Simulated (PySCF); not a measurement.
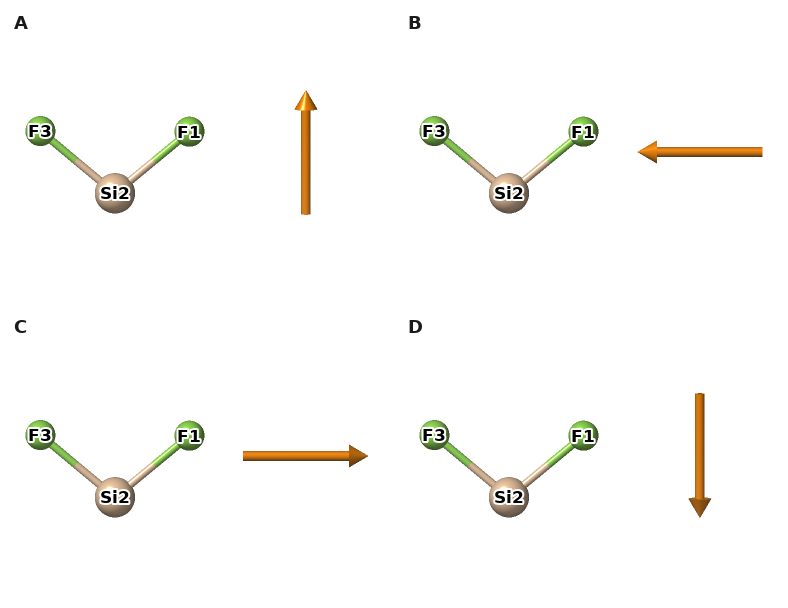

The same molecule four times, each with an arrow. The computed structure is the end point of a PBE0-D3(BJ)/def2-SVP optimisation. No frequency run is at hand to confirm it as a minimum. Method: ωB97X-D/def2-SVPD, gas phase (PySCF 2.14.0).

Question: Which arrow points along the dipole moment, from the negative to the positive end?

Answer: D. The dipole moment is 1.36 D; it points from the side of F1, F3 to the side of Si2 (the outermost atoms at the two ends).

Timing: the TDDFT wB97X-D/def2-SVPD run behind this (3 atoms in its input) took 3.3 s (wall time) on one thread (processor not recorded).
